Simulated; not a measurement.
# puckered GeS monolayer: electron bands

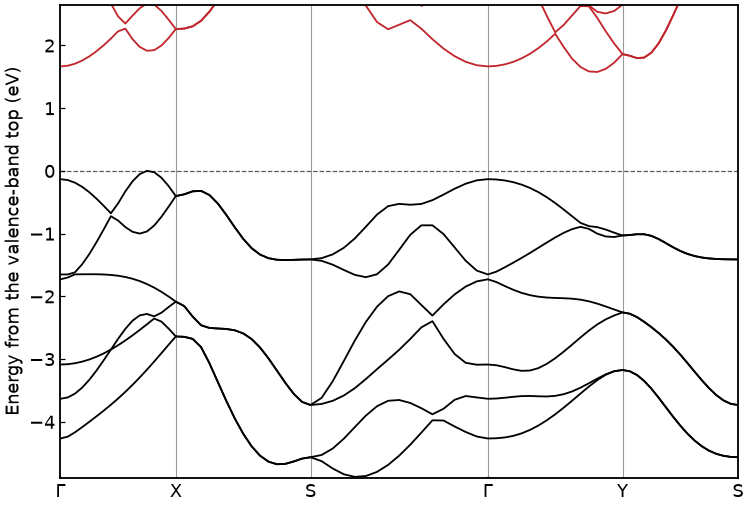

Puckered GeS monolayer, a = 4.295 Å and b = 3.678 Å in the plane. The plot shows bands computed with PBE (a plane-wave cutoff of 420 eV and 10 × 12 × 1 k-points). Zero is the top of the valence band.

Along this path the valence-band top lies between X and Γ (about 25 % of the way from X) and the conduction-band bottom between Y and Γ (about 19 % of the way from Y). The gap between them is 1.58 eV and indirect; the smallest vertical gap is 1.80 eV, at Γ. PBE as a rule gives too small a gap, so the measured one is probably larger. Spin–orbit coupling isn't included.

The run (SCF, bands and DOS, PBE-D3(BJ), GeS, 4 atoms, k-mesh 10×12×1, cutoff 420 eV) took 47 s on 2 threads of Arm Neoverse V2, shared host.
